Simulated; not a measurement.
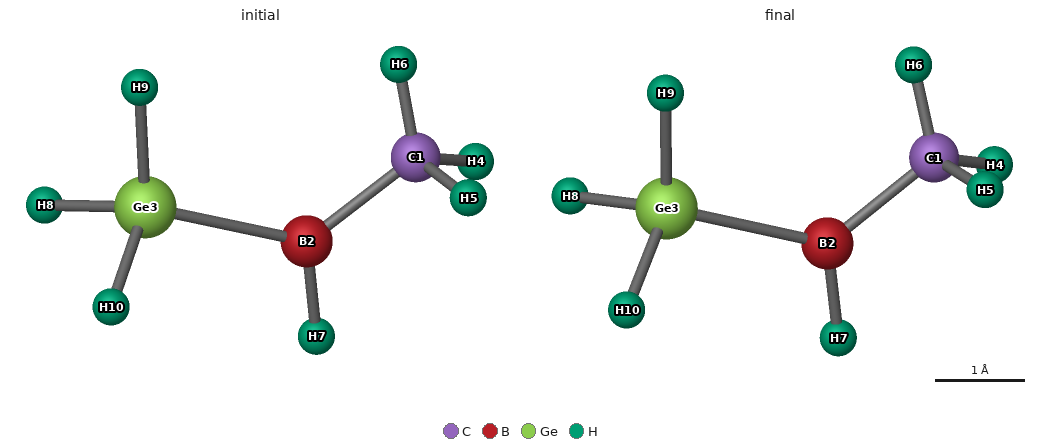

The structure of CH$_{7}$BGe before (left) and after (right) a relaxation, at one scale.

The picture is a ball-and-stick view, seen at a tilt.

The start comes from PBE-D4/def2-SVP.

Level of theory: RKS PBE0-D4/def2-TZVP.

Input
```yaml
crystal:
  periodic: [false, false, false]
  atoms:
    - {symbol: C, position_ang: [-1.211991, 0.872080, -0.580476]}
    - {symbol: B, position_ang: [-0.036998, -0.140832, -0.706810]}
    - {symbol: Ge, position_ang: [1.103250, -0.801791, 0.893230]}
    - {symbol: H, position_ang: [-2.009996, 0.750330, -1.342215]}
    - {symbol: H, position_ang: [-0.714552, 1.843149, -0.845102]}
    - {symbol: H, position_ang: [-1.649062, 1.010924, 0.427134]}
    - {symbol: H, position_ang: [0.291957, -0.535286, -1.815038]}
    - {symbol: H, position_ang: [1.023235, -2.353999, 1.006671]}
    - {symbol: H, position_ang: [0.675103, -0.222408, 2.272722]}
    - {symbol: H, position_ang: [2.612153, -0.473467, 0.692685]}
basis:
  gaussian: {orbitals: def2-TZVP}
hamiltonian: {xc: pbe0, dispersion: d4}
relax: {f_tol: 0.005, max_steps: 150}
```

### What changed between the two?

The atom that moves furthest after the best rigid fit is H8 (0.12 Å). Largest moves by element: H 0.12 Å, B 0.03 Å, C 0.02 Å, Ge 0.02 Å. Among the contacts that change: B2–H7 1.221 → 1.200 Å, C1–H4 1.110 → 1.093 Å, C1–H5 1.123 → 1.106 Å, Ge3–H10 1.557 → 1.542 Å. The energy falls by 2.62 kJ/mol in 13 geometry steps. The largest force component goes from 0.49 to 0.0041 eV/Å. The forces were under the threshold at step 6 (counted from 0), but the run went on from there. The run took of the order of 100 core-seconds on a shared host.
